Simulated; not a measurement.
**How Pb(100) screens a field**

Where does the screening charge of Pb(100) sit?

Method: plane-wave DFT, PBE, built-in PAW.

## Step 1: The structure

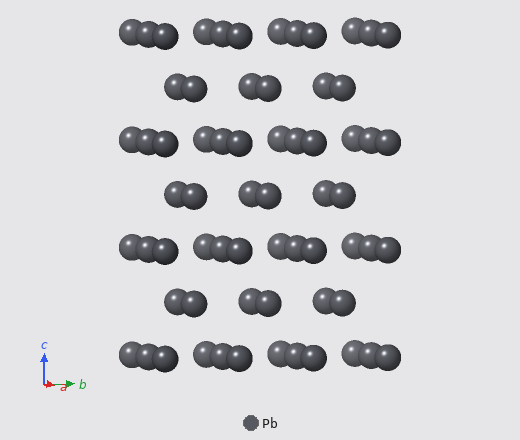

The starting structure, seen from the side, with the c axis up (lead dark grey). 2×3×1 cells are drawn. Some periodic images of atoms are drawn too.

The cell holds 7 atoms: 7 Pb. Cell: a = 3.500 Å, b = 3.500 Å, c = 32.850 Å, α = 90.0°, β = 90.0°, γ = 90.0°. Vacuum lies along c.

## Step 2: Atoms held, field 0

A sawtooth potential applies the field, turning back in the middle of the vacuum. With the dipole correction the typed value is the field outside the slab. The induced dipole is small, so the SCF threshold is tight.

File input.yaml:

```yaml
crystal:
  lattice:
    - [3.5001785669, 0.0, 0.0]
    - [0.0, 3.5001785669, 0.0]
    - [0.0, 0.0, 32.85]
  atoms:
    - { symbol: Pb, position: [0.0, 0.0, 0.2739726027] }
    - { symbol: Pb, position: [0.5, 0.5, 0.3493150685] }
    - { symbol: Pb, position: [0.0, 0.0, 0.4246575342] }
    - { symbol: Pb, position: [0.5, 0.5, 0.5] }
    - { symbol: Pb, position: [0.0, 0.0, 0.5753424658] }
    - { symbol: Pb, position: [0.5, 0.5, 0.6506849315] }
    - { symbol: Pb, position: [0.0, 0.0, 0.7260273973] }
kpoints:
  mp_grid: { grid: [14, 14, 1] }
hamiltonian:
  xc: pbe
scf:
  occupations: { method: fermi_dirac, width: 0.1 }
  convergence: { dr2_threshold: 1.0e-10 }
efield:
  axis: 3
  dipole_correction: true
  ramp_position: 0.97
  ramp_width: 0.06
  amplitude: 0
output:
  forces: true
  write_potential: true
  write_density: true
  volumetric_format: npy
```

Run with:

```
> dft run input.yaml --threads 4 --pin off --max-ram 6144MiB --backend cpu --events-out ev --progress --plain --runs-dir out
```

Numbers of over 12 decimals in the logs are rounded to 6 here.

Output:

```text
Engine: dft, aarch64-unknown-linux-gnu
Pseudopotentials: kind: paw
Pseudopotential: Pb, paw, valence charge 14, recommended cutoff 420 eV (normal), Pb.paw
Functional definition: PBE
  parameter kappa = 0.804
  parameter beta = 0.066725
  exchange = pbe_x(kappa = kappa, mu = beta*pi^2/3)
  correlation = pbe_c(beta = beta)
Crystal: 7 atoms, lattice volume = 402.454 Å³
Basis set: ecut = 420 eV, 7841 PW (Γ), exchange–correlation on 48×48×450 points (8 copies of the dense FFT grid, shifted against one another)
Bands: 59, of which v1, the nominal top of the filled ones, is band 49 counted from 1 (48 counted from 0)
Symmetry: 8 space group operations
k-points: 36 of 196
Non-local potential: Pb, projectors of the file, l = 0: 2, l = 1: 2, l = 2: 2, l = 3: 2
PAW form: soft (Blöchl's): semilocal exchange-correlation on the pseudo side does not see the compensation charge
PAW one-centre angular grid: Pb, 590 points (default); XC on 64 Gauss nodes
Initial density: superposition of atomic densities (neutral atoms: chi_scale 0, normalization atom), corrected by the library's trained network
Initial wavefunctions: pseudopotential atomic-orbital guess
Functional: x = pbe(κ = 0.804, μ = 0.219515), c = pbe(β = 0.066725)
SCF iter   1: F=—  HF=-83344.387909 eV  |F-HF|=—  |Δ(HF+E_count)|=         —  Δρ=7.62e-4  dr2=2.89e-2  ethr=1.77e-3  p=0.000 e·Å  D=4.49e-14 V/Å  ΔV_dip=-0.00 eV  dr2_dipole=1.09e-7  V_vac-E_F(+/−)=3.65/3.65 eV  ⟨swp⟩=7.4  Hψ=8457  notcnv=0  defer=5
efield: sawtooth ramp at fractional position 0.9700 (set: `efield.ramp_position`, or a place that a band, a saddle search or an elastic batch's reference lends), width 0.0600; the density the first Hamiltonian is built on has a dipole p = 0.000 e·Å; the dipole correction subtracts the counter field D = 4.49e-14 V/Å, which shifts the + side's vacuum level by -0.00 eV against the − side's; the planar-averaged density in the ramp window peaks in size at 7.1e-6 e/Å³
preconditioner: auto → LDOS  [metal: Δε(μ)=0.001 eV  Ē_g=15.869 eV  σ=0.100 eV  W_gap=0.00  n_scr=74 (ndim 8)  ℏωp=18.3 eV  f_vac=0.435  D(μ)=4.33/eV (n_scr^D=14)  β→1.0]
SCF iter   2: F=—  HF=-83344.389484 eV  |F-HF|=—  |Δ(HF+E_count)|=   1.58e-3  Δρ=3.40e-4  dr2=8.41e-4  ethr=2.95e-5  p=0.000 e·Å  D=7.80e-6 V/Å  ΔV_dip=-0.00 eV  dr2_dipole=1.08e-7  V_vac-E_F(+/−)=3.72/3.72 eV  ⟨swp⟩=3.3  Hψ=4662  notcnv=0  defer=15
SCF iter   3: F=—  HF=-83344.389539 eV  |F-HF|=—  |Δ(HF+E_count)|=   5.47e-5  Δρ=2.79e-4  dr2=5.77e-4  ethr=8.58e-7  p=0.000 e·Å  D=7.59e-7 V/Å  ΔV_dip=-0.00 eV  dr2_dipole=4.39e-12  V_vac-E_F(+/−)=3.74/3.74 eV  ⟨swp⟩=2.0  Hψ=3963  notcnv=0  defer=15
SCF iter   4: F=—  HF=-83344.389400 eV  |F-HF|=—  |Δ(HF+E_count)|=   1.38e-4  Δρ=3.21e-5  dr2=5.14e-6  ethr=5.89e-7  p=0.000 e·Å  D=9.86e-7 V/Å  ΔV_dip=-0.00 eV  dr2_dipole=5.75e-10  V_vac-E_F(+/−)=3.74/3.74 eV  ⟨swp⟩=2.0  Hψ=3817  notcnv=0  defer=15
SCF iter   5: F=—  HF=-83344.389364 eV  |F-HF|=—  |Δ(HF+E_count)|=   3.64e-5  Δρ=1.29e-5  dr2=1.24e-6  ethr=5.25e-9  p=0.000 e·Å  D=3.61e-7 V/Å  ΔV_dip=-0.00 eV  dr2_dipole=7.44e-13  V_vac-E_F(+/−)=3.74/3.74 eV  ⟨swp⟩=2.3  Hψ=3961  notcnv=0  defer=15
SCF iter   6: F=—  HF=-83344.389364 eV  |F-HF|=—  |Δ(HF+E_count)|=   1.13e-7  Δρ=2.82e-6  dr2=8.51e-8  ethr=1.26e-9  p=0.000 e·Å  D=1.16e-7 V/Å  ΔV_dip=-0.00 eV  dr2_dipole=5.77e-12  V_vac-E_F(+/−)=3.74/3.74 eV  ⟨swp⟩=2.0  Hψ=3874  notcnv=0  defer=15
SCF iter   7: F=—  HF=-83344.389364 eV  |F-HF|=—  |Δ(HF+E_count)|=   2.86e-8  Δρ=7.45e-7  dr2=5.81e-9  ethr=8.68e-11  p=-0.000 e·Å  D=-7.62e-10 V/Å  ΔV_dip=0.00 eV  dr2_dipole=3.50e-13  V_vac-E_F(+/−)=3.74/3.74 eV  ⟨swp⟩=2.9  Hψ=4070  notcnv=0  defer=15
SCF iter   8: F=—  HF=-83344.389364 eV  |F-HF|=—  |Δ(HF+E_count)|=   1.30e-9  Δρ=2.61e-7  dr2=1.50e-9  ethr=5.93e-12  p=-0.000 e·Å  D=-9.15e-9 V/Å  ΔV_dip=0.00 eV  dr2_dipole=2.79e-15  V_vac-E_F(+/−)=3.74/3.74 eV  ⟨swp⟩=2.0  Hψ=3868  notcnv=0  defer=15
SCF iter   9: F=-83344.389364 eV  HF=-83344.389364 eV  |F-HF|=5.82e-11  |Δ(HF+E_count)|=  7.28e-11  Δρ=8.43e-8  dr2=5.80e-11  ethr=1.00e-12  p=-0.000 e·Å  D=-7.73e-9 V/Å  ΔV_dip=0.00 eV  dr2_dipole=5.10e-15  V_vac-E_F(+/−)=3.74/3.74 eV  ⟨swp⟩=11.5  Hψ=14864  notcnv=0
SCF 1 converged in 9 iterations: F = -83344.389364 eV  dr2 = 5.80e-11
  greatest PAW one-centre occupation: 0.978 electrons in one spin orbital (limit 2), on the Pb atom at site 6 (counted from 0), in its partial waves of l = 2
WARN: The output density's exchange-correlation potential varies sharply where the density is thin. Do not read a vacuum level from v_tot or v_xc, or from such a field of the output density. On a cell that repeats whose density bears no net charge and no dipole along the vacuum's axis use v_es (v_loc + v_h of the components); under efield.dipole_correction with no amplitude use v_es + v_field, which holds any externa [...]
SCF converged after 9 iterations
Free energy (F): -83344.389364 eV
Harris-Foulkes:  -83344.389364 eV  (|F-HF|=5.82e-11)
Internal energy: -83344.249786 eV  (E = F + TS)
E sigma→0 (E₀):  -83344.319575 eV
Entropy (-TS):   -0.139578 eV (-19.940 meV/atom)
Fermi energy:    4.041200 eV
Dipole field:    D = -0.000000 V/Å  (p = -0.000000 e·Å, saw-weighted, corrected)
Work function:   Φ+ = 3.7423 eV   Φ− = 3.7422 eV
Levels:          The Fermi level and band energies are counted from a zero that moves with the ramp; work functions are not
--- Per-component energies (eV) ---
  E_band       = -936.183664
  E_kinetic    = 2020.736792
  E_local      = -95196.362787  (includes V_loc(G=0)·N_el)
  E_nonlocal   = 2446.767989
  E_hartree    = 46530.659107
  E_xc         = -1544.169747
  E_vxc        = -925.664367  (∫ρ·V_xc dr)
  E_paw        = -72838.784751  (= ΣΔE_a)
  E_vpaw       = -2342.980346  (= ΣTr[D̂ρ^β])
  E_aug_tail   = 0.000345  (compensation charges beyond the density's cutoff)
  E_efield     = 0.000000  (sawtooth field / dipole correction)
  E_vefield    = 0.000000  (∫n·V_field dr)
  E_ewald      = 35236.903267
  E_smearing   = -0.139578  (= −TS)
  E_closure    = 0.000000  (closes the sum)
  Σ components = -83344.389364   (vs F -83344.389364, Δ=0.00e0)
--- Forces (eV/Å), atoms counted from 1 ---
  atom   1  Pb     0.00000000     0.00000000     0.07987157
  atom   2  Pb     0.00000000     0.00000000    -0.33771013
  atom   3  Pb     0.00000000     0.00000000     0.08882261
  atom   4  Pb    -0.00000000     0.00000000     0.00000001
  atom   5  Pb    -0.00000000     0.00000000    -0.08882261
  atom   6  Pb    -0.00000000     0.00000000     0.33771014
  atom   7  Pb     0.00000000     0.00000000    -0.07987157
  max |Σ_I F_I| component: 1.87e-8 eV/Å
--- Band table (eV; the first three rows and the last of 36) ---
  k-point 0: bands = [... 45 lower, 5.1961, 6.1975, 6.1975, 6.6162, 6.6162, 6.6292, 7.2842, 7.2842, ... 6 higher]
  k-point 1: bands = [... 45 lower, 4.9672, 5.6087, 6.1037, 6.2578, 6.2743, 6.6896, 6.8774, 7.3413, ... 6 higher]
  k-point 2: bands = [... 45 lower, 4.1623, 4.5815, 5.1109, 5.4415, 6.2114, 6.5022, 6.6281, 6.9068, ... 6 higher]
  k-point 35: bands = [... 45 lower, 1.2908, 1.9512, 1.9512, 2.7822, 2.7822, 3.7835, 3.7835, 4.4674, ... 6 higher]
```

Elapsed: 25 s, on 4 threads of Arm Neoverse V2, shared host; peak memory 1.1 GiB; 94 s of CPU time.

Numbers from this step:

| Property | Result |
| --- | --- |
| energy at zero smearing | -83344.3196 eV |
| work function, upper face | 3.742 eV |
| dipole along the normal | -1.68e-7 e·Å |

Running mean over 2.475 Å of the planar mean; the ramp of the sawtooth is left out. The electron's electrostatic potential energy less the Fermi level by z:

| z (Å) | electron's electrostatic potential energy less the Fermi level (eV) |
| --- | --- |
| 4 | 3.74 |
| 6 | 3.64 |
| 8 | -2.26 |
| 10 | -5.49 |
| 12 | -5.56 |
| 14 | -5.59 |
| 16 | -5.55 |
| 18 | -5.57 |
| 20 | -5.59 |
| 22 | -5.52 |
| 24 | -5.14 |
| 26 | 2.96 |
| 28 | 3.73 |

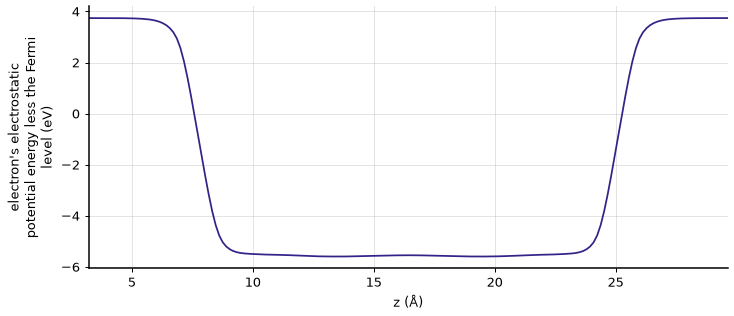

Electron's electrostatic potential energy less the Fermi level, plotted against z.

Force by atom:

| atom | x (eV/Å) | y (eV/Å) | z (eV/Å) | size |
| --- | --- | --- | --- | --- |
| Pb1 | 0.000 | 0.000 | 0.080 | 0.080 |
| Pb2 | 0.000 | 0.000 | -0.338 | 0.338 |
| Pb3 | 0.000 | 0.000 | 0.089 | 0.089 |
| Pb4 | 0.000 | 0.000 | 0.000 | 0.000 |
| Pb5 | 0.000 | 0.000 | -0.089 | 0.089 |
| Pb6 | 0.000 | 0.000 | 0.338 | 0.338 |
| Pb7 | 0.000 | 0.000 | -0.080 | 0.080 |

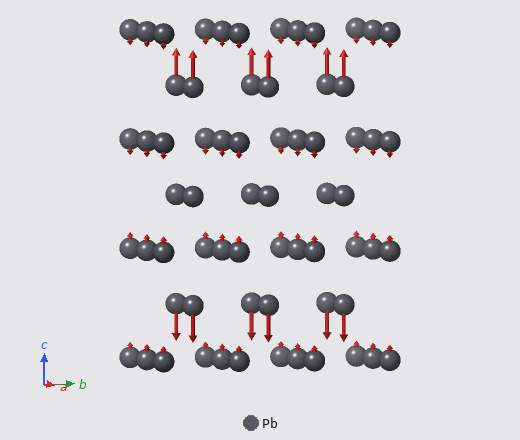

Force as arrows, the longest 0.338 eV/Å. 2×3×1 cells are drawn. Some periodic images of atoms are drawn too.

The work function of the upper face is 3.74 eV.

## Step 3: Atoms held, field 0.05 V/Å

input.yaml: that of step 2 with these lines changed.

```diff
@@ -25,3 +25,3 @@
   ramp_width: 0.06
-  amplitude: 0
+  amplitude: 0.05
 output:
```

Output:

```text
[...]
Crystal: 7 atoms, lattice volume = 402.454 Å³
Basis set: ecut = 420 eV, 7841 PW (Γ), exchange–correlation on 48×48×450 points (8 copies of the dense FFT grid, shifted against one another)
Bands: 59, of which v1, the nominal top of the filled ones, is band 49 counted from 1 (48 counted from 0)
Symmetry: 8 space group operations
k-points: 36 of 196
[...]
k-point 0: bands = [... 45 lower, 5.1956, 6.1972, 6.1972, 6.6160, 6.6160, 6.6251, 7.2840, 7.2840, ... 6 higher]
  k-point 1: bands = [... 45 lower, 4.9668, 5.6085, 6.1033, 6.2567, 6.2740, 6.6894, 6.8749, 7.3186, ... 6 higher]
  k-point 2: bands = [... 45 lower, 4.1621, 4.5812, 5.1107, 5.4411, 6.2112, 6.5020, 6.6259, 6.9065, ... 6 higher]
  k-point 35: bands = [... 45 lower, 1.2906, 1.9510, 1.9510, 2.7820, 2.7820, 3.7833, 3.7833, 4.4672, ... 6 higher]
[key lines of the parts left out:]
SCF converged after 11 iterations
Free energy (F): -83344.390917 eV
Fermi energy:    4.040986 eV
Dipole field:    D = 0.027928 V/Å  (p = 0.062114 e·Å, saw-weighted, corrected)
```

Elapsed: 28 s, on 4 threads; peak memory 1.1 GiB; 1.8 min of CPU time.

The dipole is 0.0621 e·Å.

## Step 4: Atoms held, field -0.05 V/Å

input.yaml: that of step 3 with these lines changed.

```diff
@@ -25,3 +25,3 @@
   ramp_width: 0.06
-  amplitude: 0.05
+  amplitude: -0.05
 output:
```

Output:

```text
[...]
Crystal: 7 atoms, lattice volume = 402.454 Å³
Basis set: ecut = 420 eV, 7841 PW (Γ), exchange–correlation on 48×48×450 points (8 copies of the dense FFT grid, shifted against one another)
Bands: 59, of which v1, the nominal top of the filled ones, is band 49 counted from 1 (48 counted from 0)
Symmetry: 8 space group operations
k-points: 36 of 196
[...]
k-point 0: bands = [... 45 lower, 5.1956, 6.1972, 6.1972, 6.6160, 6.6160, 6.6251, 7.2840, 7.2840, ... 6 higher]
  k-point 1: bands = [... 45 lower, 4.9668, 5.6085, 6.1033, 6.2567, 6.2740, 6.6894, 6.8749, 7.3186, ... 6 higher]
  k-point 2: bands = [... 45 lower, 4.1621, 4.5812, 5.1107, 5.4411, 6.2112, 6.5020, 6.6259, 6.9065, ... 6 higher]
  k-point 35: bands = [... 45 lower, 1.2906, 1.9510, 1.9510, 2.7820, 2.7820, 3.7833, 3.7833, 4.4672, ... 6 higher]
[key lines of the parts left out:]
SCF converged after 11 iterations
Free energy (F): -83344.390917 eV
Fermi energy:    4.040986 eV
Dipole field:    D = -0.027928 V/Å  (p = -0.062114 e·Å, saw-weighted, corrected)
```

Wall time 28 s (4 threads); peak memory 1 GiB.

The dipole is -0.0621 e·Å.

## Step 5: Atoms held, field 0.1 V/Å

input.yaml: that of step 4 with these lines changed.

```diff
@@ -25,3 +25,3 @@
   ramp_width: 0.06
-  amplitude: -0.05
+  amplitude: 0.1
 output:
```

Output:

```text
[...]
Crystal: 7 atoms, lattice volume = 402.454 Å³
Basis set: ecut = 420 eV, 7841 PW (Γ), exchange–correlation on 48×48×450 points (8 copies of the dense FFT grid, shifted against one another)
Bands: 59, of which v1, the nominal top of the filled ones, is band 49 counted from 1 (48 counted from 0)
Symmetry: 8 space group operations
k-points: 36 of 196
[...]
k-point 0: bands = [... 45 lower, 5.1941, 6.1966, 6.1966, 6.6121, 6.6154, 6.6154, 7.2834, 7.2834, ... 6 higher]
  k-point 1: bands = [... 45 lower, 4.9657, 5.6078, 6.1021, 6.2534, 6.2734, 6.6887, 6.8667, 7.2586, ... 6 higher]
  k-point 2: bands = [... 45 lower, 4.1614, 4.5805, 5.1100, 5.4399, 6.2104, 6.5014, 6.6192, 6.9059, ... 6 higher]
  k-point 35: bands = [... 45 lower, 1.2900, 1.9504, 1.9504, 2.7814, 2.7814, 3.7827, 3.7827, 4.4665, ... 6 higher]
[key lines of the parts left out:]
SCF converged after 11 iterations
Free energy (F): -83344.395575 eV
Fermi energy:    4.040356 eV
Dipole field:    D = 0.055859 V/Å  (p = 0.124235 e·Å, saw-weighted, corrected)
```

Wall time 28 s (4 threads); peak memory 1.1 GiB.

The dipole is 0.124 e·Å.

## Step 6: Atoms held, field -0.1 V/Å

input.yaml: that of step 5 with these lines changed.

```diff
@@ -25,3 +25,3 @@
   ramp_width: 0.06
-  amplitude: 0.1
+  amplitude: -0.1
 output:
```

Output:

```text
[...]
Crystal: 7 atoms, lattice volume = 402.454 Å³
Basis set: ecut = 420 eV, 7841 PW (Γ), exchange–correlation on 48×48×450 points (8 copies of the dense FFT grid, shifted against one another)
Bands: 59, of which v1, the nominal top of the filled ones, is band 49 counted from 1 (48 counted from 0)
Symmetry: 8 space group operations
k-points: 36 of 196
[...]
k-point 0: bands = [... 45 lower, 5.1941, 6.1966, 6.1966, 6.6121, 6.6154, 6.6154, 7.2834, 7.2834, ... 6 higher]
  k-point 1: bands = [... 45 lower, 4.9657, 5.6078, 6.1021, 6.2534, 6.2734, 6.6887, 6.8667, 7.2586, ... 6 higher]
  k-point 2: bands = [... 45 lower, 4.1614, 4.5805, 5.1100, 5.4399, 6.2104, 6.5014, 6.6192, 6.9059, ... 6 higher]
  k-point 35: bands = [... 45 lower, 1.2900, 1.9504, 1.9504, 2.7814, 2.7814, 3.7827, 3.7827, 4.4665, ... 6 higher]
[key lines of the parts left out:]
SCF converged after 11 iterations
Free energy (F): -83344.395575 eV
Fermi energy:    4.040356 eV
Dipole field:    D = -0.055859 V/Å  (p = -0.124235 e·Å, saw-weighted, corrected)
```

Wall time 28 s (4 threads); peak memory 1.1 GiB.

The dipole is -0.124 e·Å.

## Step 7: Single point, field 0.2 V/Å

input.yaml: that of step 6 with these lines changed.

```diff
@@ -25,3 +25,3 @@
   ramp_width: 0.06
-  amplitude: -0.1
+  amplitude: 0.2
 output:
```

Output:

```text
[...]
Crystal: 7 atoms, lattice volume = 402.454 Å³
Basis set: ecut = 420 eV, 7841 PW (Γ), exchange–correlation on 48×48×450 points (8 copies of the dense FFT grid, shifted against one another)
Bands: 59, of which v1, the nominal top of the filled ones, is band 49 counted from 1 (48 counted from 0)
Symmetry: 8 space group operations
k-points: 36 of 196
[...]
k-point 0: bands = [... 45 lower, 5.1880, 6.1941, 6.1941, 6.5485, 6.6129, 6.6129, 7.0884, 7.2809, ... 6 higher]
  k-point 1: bands = [... 45 lower, 4.9613, 5.6051, 6.0969, 6.2382, 6.2709, 6.6862, 6.8147, 7.0883, ... 6 higher]
  k-point 2: bands = [... 45 lower, 4.1586, 4.5778, 5.1073, 5.4352, 6.2072, 6.4988, 6.5875, 6.9034, ... 6 higher]
  k-point 35: bands = [... 45 lower, 1.2874, 1.9479, 1.9479, 2.7789, 2.7789, 3.7802, 3.7802, 4.4640, ... 6 higher]
[key lines of the parts left out:]
SCF converged after 11 iterations
Free energy (F): -83344.414213 eV
Fermi energy:    4.037820 eV
Dipole field:    D = 0.111745 V/Å  (p = 0.248532 e·Å, saw-weighted, corrected)
```

It took 28 s on 4 threads; peak memory 1.1 GiB; 1.8 min of CPU time.

The dipole is 0.249 e·Å.

## Step 8: Single point, field -0.2 V/Å

input.yaml: that of step 7 with these lines changed.

```diff
@@ -25,3 +25,3 @@
   ramp_width: 0.06
-  amplitude: 0.2
+  amplitude: -0.2
 output:
```

Output:

```text
[...]
Crystal: 7 atoms, lattice volume = 402.454 Å³
Basis set: ecut = 420 eV, 7841 PW (Γ), exchange–correlation on 48×48×450 points (8 copies of the dense FFT grid, shifted against one another)
Bands: 59, of which v1, the nominal top of the filled ones, is band 49 counted from 1 (48 counted from 0)
Symmetry: 8 space group operations
k-points: 36 of 196
[...]
k-point 0: bands = [... 45 lower, 5.1880, 6.1941, 6.1941, 6.5485, 6.6129, 6.6129, 7.0884, 7.2809, ... 6 higher]
  k-point 1: bands = [... 45 lower, 4.9613, 5.6051, 6.0969, 6.2382, 6.2709, 6.6862, 6.8147, 7.0883, ... 6 higher]
  k-point 2: bands = [... 45 lower, 4.1586, 4.5778, 5.1073, 5.4352, 6.2072, 6.4988, 6.5875, 6.9034, ... 6 higher]
  k-point 35: bands = [... 45 lower, 1.2874, 1.9479, 1.9479, 2.7789, 2.7789, 3.7802, 3.7802, 4.4640, ... 6 higher]
[key lines of the parts left out:]
SCF converged after 11 iterations
Free energy (F): -83344.414213 eV
Fermi energy:    4.037820 eV
Dipole field:    D = -0.111745 V/Å  (p = -0.248532 e·Å, saw-weighted, corrected)
```

Run time: 28 s. Hardware: 4 threads; peak memory 1.1 GiB; 1.8 min of CPU time.

The dipole is -0.249 e·Å.

## Step 9: Atoms held, field 0.4 V/Å

input.yaml: that of step 8 with these lines changed.

```diff
@@ -25,3 +25,3 @@
   ramp_width: 0.06
-  amplitude: -0.2
+  amplitude: 0.4
 output:
@@ -31 +31,2 @@
   volumetric_format: npy
+  elf: true
```

Output:

```text
[...]
Crystal: 7 atoms, lattice volume = 402.454 Å³
Basis set: ecut = 420 eV, 7841 PW (Γ), exchange–correlation on 48×48×450 points (8 copies of the dense FFT grid, shifted against one another)
Bands: 59, of which v1, the nominal top of the filled ones, is band 49 counted from 1 (48 counted from 0)
Symmetry: 8 space group operations
k-points: 36 of 196
[...]
k-point 0: bands = [... 45 lower, 5.1599, 6.1544, 6.1836, 6.1836, 6.6024, 6.6024, 6.7852, 7.2705, ... 6 higher]
  k-point 1: bands = [... 45 lower, 4.9419, 5.5936, 6.0344, 6.1416, 6.2604, 6.4472, 6.6758, 6.9281, ... 6 higher]
  k-point 2: bands = [... 45 lower, 4.1471, 4.5663, 5.0959, 5.4138, 6.1865, 6.3452, 6.4883, 6.8079, ... 6 higher]
  k-point 35: bands = [... 45 lower, 1.2770, 1.9375, 1.9375, 2.7688, 2.7688, 3.7701, 3.7701, 4.4536, ... 6 higher]
[key lines of the parts left out:]
SCF converged after 12 iterations
Free energy (F): -83344.488811 eV
Fermi energy:    4.027346 eV
Dipole field:    D = 0.223729 V/Å  (p = 0.497595 e·Å, saw-weighted, corrected)
```

Wall time 30 s (4 threads); peak memory 1.1 GiB.

Running mean over 2.475 Å of the planar mean, with the applied field; the ramp of the sawtooth is left out. Table of electron's electrostatic potential energy less the Fermi level by z:

| z (Å) | electron's electrostatic potential energy less the Fermi level (eV) |
| --- | --- |
| 5.0 | 2.86 |
| 7.5 | 0.307 |
| 10.0 | -5.49 |
| 12.5 | -5.58 |
| 15.0 | -5.56 |
| 17.5 | -5.56 |
| 20.0 | -5.58 |
| 22.5 | -5.51 |
| 25.0 | -1.39 |
| 27.5 | 4.52 |

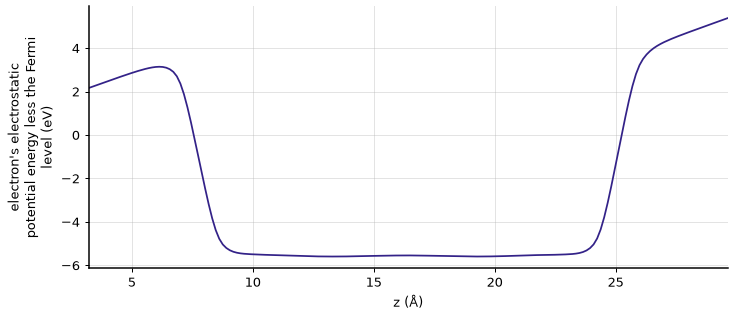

Electron's electrostatic potential energy less the Fermi level, plotted against z.

The dipole is 0.498 e·Å.

[end of part 1 of 2]

[Logs are printed without paths, hosts, clocks, repeated set-up lines and the standing remarks that a program may print on its own settings, such as how far it seeks lower states.]

[Hosts, paths, dates, database ids (printed as entryN), source tags and the programs' standing remarks are cut or masked in the printed files.]

[Maps of the electrostatic potential energy from the program leave out the sawtooth potential of an applied field or a dipole correction, so their vacuum need not be flat; planar profiles and work functions include it.]
